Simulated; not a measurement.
# C2H8OSi: molecular dynamics, part 2 of 2

Aim: follow the molecule's vibrations and see whether its bonds hold. The start is relaxed first. Runs: 150 steps of 0.5 fs at constant energy (fourth-order Milne integrator), with velocities drawn for 500 K; 40 steps of 2 fs under a Nosé-Hoover thermostat at 2000 K. SMILES of the start: CO[SiH2]C.

RKS r2SCAN-D4/6-31G. The steps go on from the part before.

## Step 8: Frames and traces

The trajectory, every 3 steps (energies from step 0):

| time (fs) | T (K) | potential energy change (meV/atom) | conserved energy change (meV/atom) |
| --- | --- | --- | --- |
| 0.0 | 2000 | 0.0 | 0.00 |
| 6.0 | 1198 | 95.8 | 9.32 |
| 12.0 | 1250 | 91.8 | 10.57 |
| 18.0 | 1199 | 95.0 | 7.45 |
| 24.0 | 1260 | 90.1 | 7.84 |
| 30.0 | 1431 | 72.7 | 7.27 |
| 36.0 | 1396 | 79.1 | 7.70 |
| 42.0 | 1476 | 68.3 | 2.94 |
| 48.0 | 1221 | 107.0 | 11.40 |
| 54.0 | 1551 | 78.0 | 14.58 |
| 60.0 | 1445 | 93.2 | 14.32 |
| 66.0 | 1336 | 106.0 | 11.33 |
| 72.0 | 1343 | 109.8 | 12.12 |
| 78.0 | 1583 | 94.0 | 16.95 |
| 80.0 | 1185 | 148.5 | 26.88 |

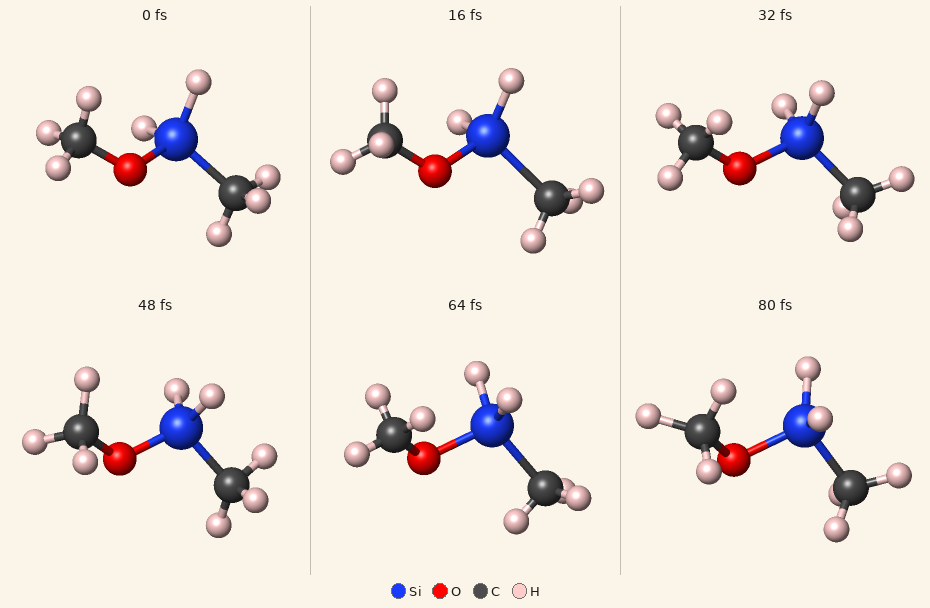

The system at six times, viewed from a chosen angle. Sticks join atoms within a bonding distance in each frame.

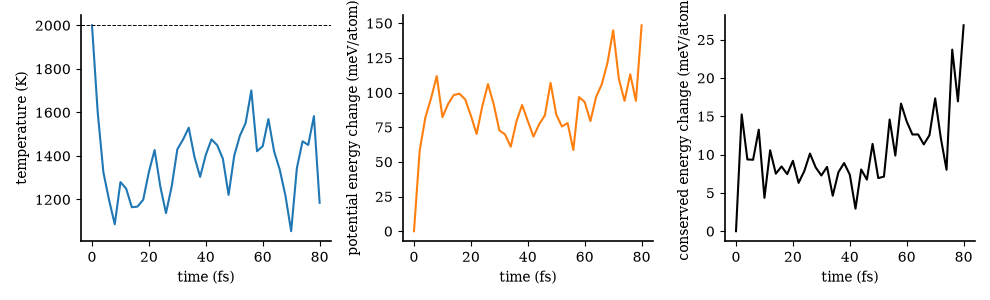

Traces against time; each panel has its own scale. The dashed line is the set temperature.

## Step 9: Positions and forces

Positions (Å) and forces (eV/Å):

```xyz
12
time_fs=10.0 T=1280 dE=0.9868
Si   -0.040    0.111    0.001    1.649   -0.745   -1.744
O     0.049   -0.461    1.637   -1.259    0.018    0.712
C    -1.192   -0.434    2.599    1.958   -1.132   -3.075
H    -1.643   -1.417    2.682    0.111   -0.207   -0.012
H    -0.651   -0.101    3.394    0.759    0.659    3.087
H    -1.853    0.296    2.247   -1.423    1.164   -0.465
C     1.929   -0.033   -0.731   -1.781    1.049    1.732
H     2.410   -0.831   -0.137   -0.150    0.174   -0.370
H     2.046   -0.151   -1.816   -0.292   -0.053    0.275
H     2.301    0.952   -0.384    0.445   -0.436   -0.402
H    -0.645    1.546   -0.243    0.324   -0.806    0.342
H    -0.794   -0.952   -0.778   -0.341    0.315   -0.078
12
time_fs=20.0 T=1327 dE=1.0005
Si   -0.017    0.152   -0.027    1.831   -1.512    0.512
O    -0.044   -0.564    1.638    0.064    1.205   -0.152
C    -1.134   -0.408    2.629    1.741   -1.616   -1.170
H    -1.209   -1.355    3.082   -0.089   -1.711    0.476
H    -1.091    0.227    3.456    1.425    2.073    1.089
H    -2.034   -0.216    2.188   -2.741    0.583   -1.690
C     1.941   -0.007   -0.718   -0.437   -0.386   -0.198
H     2.518   -0.606    0.033   -0.510    0.418   -0.356
H     1.988   -0.580   -1.693   -0.433    0.347    0.929
H     2.522    0.930   -0.932   -0.895   -0.383    0.550
H    -0.560    1.507   -0.047   -0.172    0.971    0.066
H    -0.967   -0.682   -0.868    0.216    0.012   -0.057
12
time_fs=30.0 T=1431 dE=0.8728
Si    0.054    0.170   -0.041   -1.038    0.784    2.543
O    -0.133   -0.613    1.620    2.308   -0.331   -3.439
C    -1.108   -0.433    2.626    3.366    1.151    0.526
H    -0.821   -1.128    3.400    0.074    0.029    0.779
H    -0.996    0.610    2.896   -0.837    0.338    0.912
H    -2.004   -0.709    2.273   -4.055   -0.626   -1.114
C     1.857    0.002   -0.678   -0.366   -1.226    0.285
H     2.486   -0.279    0.221   -0.391    0.377   -1.063
H     1.691   -0.929   -1.310    1.099    1.043    0.252
H     2.282    0.880   -1.248   -0.583   -1.032    0.598
H    -0.387    1.631    0.214    0.222   -0.311   -0.199
H    -0.982   -0.384   -0.992    0.201   -0.197   -0.079
12
time_fs=40.0 T=1405 dE=0.9531
Si    0.094    0.201    0.015   -2.742    1.002    0.792
O    -0.130   -0.672    1.465   -1.322   -0.827    2.369
C    -1.085   -0.444    2.614    1.311    4.797   -2.364
H    -0.621   -0.439    3.557    1.323   -1.015    1.117
H    -1.423    0.679    2.595    0.406   -1.424   -0.393
H    -1.983   -0.953    2.603   -1.644   -1.980   -0.499
C     1.723   -0.061   -0.607    4.474   -0.155   -1.685
H     2.525    0.205    0.171   -0.956   -0.392   -1.097
H     2.022   -1.069   -1.080   -0.714    1.378    0.890
H     1.817    0.710   -1.454    0.183   -0.908    0.929
H    -0.066    1.713    0.373   -0.062   -0.614   -0.296
H    -0.828   -0.211   -1.119   -0.257    0.137    0.236
12
time_fs=50.0 T=1402 dE=1.0091
Si    0.067    0.251    0.093    0.634   -0.867   -1.539
O    -0.184   -0.775    1.408   -0.458    0.275    0.265
C    -1.037   -0.353    2.536   -1.093   -1.031   -1.622
H    -0.305   -0.142    3.279    0.003    1.381    1.130
H    -1.893    0.416    2.226    1.942   -1.466    1.114
H    -1.401   -1.351    2.783   -1.134    0.347    0.543
C     1.770   -0.110   -0.596    1.267    0.867   -1.539
H     2.516    0.596   -0.075   -0.742   -1.336   -0.698
H     2.161   -1.189   -0.675   -0.700    1.712    0.197
H     1.614    0.345   -1.666    0.829   -0.964    1.408
H     0.124    1.670    0.394   -0.278    1.102    0.508
H    -0.896    0.040   -1.057   -0.270   -0.020    0.234
12
time_fs=60.0 T=1445 dE=1.1180
Si    0.052    0.305    0.127    0.983    0.944   -1.119
O    -0.266   -0.874    1.380    1.301   -0.091   -0.779
C    -0.944   -0.386    2.479   -4.679    2.446    1.478
H    -0.585    0.589    2.937    0.543   -1.151   -0.225
H    -2.100    0.067    2.146    2.408   -1.492    0.710
H    -1.144   -1.162    3.259    0.432    0.504   -0.689
C     1.839   -0.103   -0.648    0.590   -1.522    0.147
H     2.644    0.658   -0.305   -1.375   -1.184   -0.644
H     2.083   -1.145   -0.152   -0.197    1.861   -0.763
H     1.914   -0.317   -1.792   -0.341    0.745    1.930
H     0.080    1.779    0.669    0.047   -0.897    0.053
H    -1.166    0.294   -0.779    0.288   -0.163   -0.099
12
time_fs=70.0 T=1054 dE=1.7384
Si    0.070    0.368    0.123    0.240   -1.240    0.461
O    -0.280   -0.971    1.313    0.549    1.429    0.933
C    -0.989   -0.340    2.523   -1.938   -2.342   -0.829
H    -0.752    0.754    2.469   -1.023   -0.681    0.582
H    -2.155   -0.734    2.249    2.803    1.860    1.415
H    -0.675   -0.766    3.568   -0.286    0.390   -2.140
C     1.839   -0.144   -0.657    1.010   -0.060    0.893
H     2.595    0.749   -0.639   -1.432   -1.435   -0.135
H     2.113   -0.811    0.270   -0.047    0.776   -1.823
H     1.980   -0.737   -1.657   -0.705    1.107    1.929
H     0.087    1.551    1.121    0.451   -0.008   -0.841
H    -1.238    0.460   -0.636    0.377    0.204   -0.445
12
time_fs=80.0 T=1185 dE=1.7819
Si    0.103    0.387    0.130    0.367   -1.724    0.581
O    -0.270   -0.994    1.275   -2.075    1.921   -0.232
C    -1.035   -0.363    2.495   -0.942   -1.073    1.110
H    -1.390    0.731    2.384    0.773   -1.530   -0.145
H    -2.101   -0.956    2.981    3.428    1.153   -1.854
H    -0.128   -0.469    3.144   -1.525    0.504    0.625
C     1.785   -0.156   -0.579    0.530   -0.673   -0.999
H     2.275    0.777   -1.085   -0.477   -1.891    0.807
H     2.420   -0.599    0.300   -1.020    0.968   -1.703
H     1.575   -1.008   -1.357    0.820    1.552    1.237
H     0.421    1.480    1.047   -0.086    0.960    0.383
H    -0.992    0.768   -0.861    0.207   -0.168    0.191
```

On run 2: Against a set 2000 K the second half averages 1409 K with a spread of 145 K; 96 meV/atom has gone into potential energy, and a thermostat that acts over some 100 fs has not made it up in 80 fs. The conserved energy strays from its start by at most 26.88 meV/atom, 18 % of the mean kinetic energy, which is poor: the step of 2 fs is too long for the fastest motion. No bond forms or breaks.

## Step 10: Results

This closing draws on all 2 parts.

| quantity | value |
| --- | --- |
| relaxation of the start | 7 moves, 0.210 eV lower |
| run 1: length | 150 steps of 0.5 fs |
| run 1: temperature, first and last step | 500 and 323 K |
| run 1: temperature, second half | mean 255 K, from 115 to 401 K |
| run 1: potential energy, second half | +26 meV/atom from this run's first step |
| run 1: largest change of the total energy | 0.03 meV/atom |
| run 1: bonds formed or broken | 0 |
| run 2: length | 40 steps of 2 fs |
| run 2: temperature, first and last step | 2000 and 1185 K |
| run 2: temperature, second half | mean 1409 K, from 1054 to 1701 K |
| run 2: potential energy, second half | +96 meV/atom from this run's first step |
| run 2: largest change of the conserved energy | 26.88 meV/atom |
| run 2: bonds formed or broken | 0 |

Mean temperatures of the second halves: 255 K, 1409 K. No bond formed or broke in any run. A run of 80 fs with 12 atoms shows the motion but fixes no equilibrium value. The nuclei move classically, without zero-point motion, which matters most for hydrogen. In so small a basis the energies are only a sketch.

Wall times with 12 atoms in the input: r2SCAN-D4/6-31G relaxation, 40 s; r2SCAN-D4/6-31G dynamics (2 runs), 3.1 to 11 min each. They ran on one thread of Arm Neoverse V1. Launch command: `dft run input.yaml --threads 1 --pin off --max-ram 2048MiB --backend cpu --events-out ev --progress --plain --runs-dir out`. The times give a sense of scale, and aren't a controlled comparison. The hosts were shared, so the times are rough. The program was a development build.
